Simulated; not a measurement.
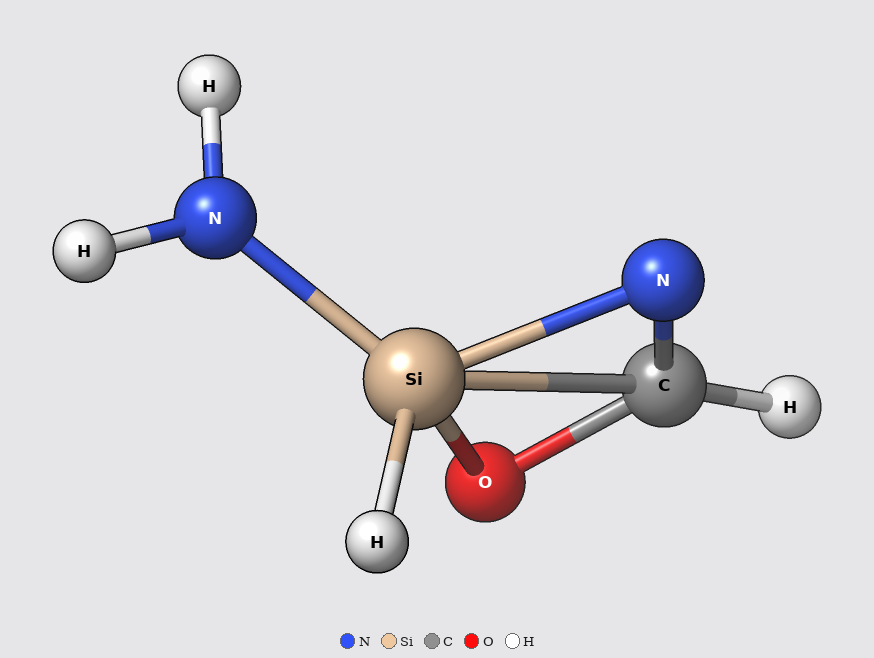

The picture shows the input geometry.

Input file:

```yaml
crystal:
  periodic: [false, false, false]
  atoms:
    - {symbol: N, position_ang: [0.444498, 0.623431, 1.509801]}
    - {symbol: Si, position_ang: [-0.132400, -0.397214, 0.308163]}
    - {symbol: N, position_ang: [0.870673, -0.722840, -1.104198]}
    - {symbol: C, position_ang: [-0.107509, -0.190093, -1.734432]}
    - {symbol: O, position_ang: [-1.120125, 0.280824, -0.947320]}
    - {symbol: H, position_ang: [0.159735, 0.544371, 2.470354]}
    - {symbol: H, position_ang: [1.029357, 1.422514, 1.333706]}
    - {symbol: H, position_ang: [-0.821230, -1.527792, 0.959521]}
    - {symbol: H, position_ang: [-0.234498, -0.079501, -2.812694]}
basis:
  gaussian: {orbitals: "6-31G*"}
hamiltonian: {xc: {name: revPBE}}
md: {timestep: 1 fs, n_steps: 20, ensemble: nvt_langevin, temperature: 500, initial_velocities: maxwell_boltzmann, friction: 0.01, seed: 229}
```

Command:

```sh
dft run in.yaml --threads 2 --pin off --events-out ev --progress --plain --max-ram 4352MiB
```

Result (its end):

```
mean field -14003.30324267 eV, -514.6119023884 hartree, gradient 2.4e-5 eV, S^2 0.000000; 1 other end points of the search recorded, 0 dependent functions left out
the calculation of the forces begins
reference -14003.30328129 eV, -514.6119038074 hartree; 23, 23 occupied and 64, 64 virtual orbitals, 1036 factors
md step    20: t =    20.00 fs  T =   218.9 K  F+E_penalty+E_count = -14003.30324267 eV  E_kin = 0.254674 eV  (31 SCF iters)
Total energy: -14003.30328129 eV, -514.6119038074 hartree
Atom 0 at     0.343966     0.790928     1.585209 Å, force    -0.325714    -0.748059     0.159567 eV/Å
Atom 1 at    -0.183278    -0.321628     0.304688 Å, force     1.712130     0.549924     0.405721 eV/Å
Atom 2 at     0.995132    -0.728335    -1.160850 Å, force     0.176421    -0.430143     1.937263 eV/Å
Atom 3 at    -0.040675    -0.402092    -1.806745 Å, force    -1.150038     1.338863     0.283329 eV/Å
Atom 4 at    -1.130046     0.243745    -1.002955 Å, force     0.480268    -0.547586    -1.315183 eV/Å
Atom 5 at     0.216740     0.612535     2.606817 Å, force    -0.042416    -0.091066    -1.068361 eV/Å
Atom 6 at     1.053274     1.522552     1.461768 Å, force    -0.261173    -0.217685    -0.300621 eV/Å
Atom 7 at    -0.791602    -1.546827     0.891069 Å, force     0.022922     0.046450     0.257967 eV/Å
Atom 8 at    -0.169668    -0.476712    -2.885236 Å, force    -0.612400     0.099302    -0.359682 eV/Å
Dipole moment:     0.012039     0.154933     0.452232 e Å
```

The run converged.

The calculation behind this (9 atoms in its input) needed 26 s of wall time on 2 threads of Arm Neoverse V2. The host was shared with other jobs. The program was a development build.
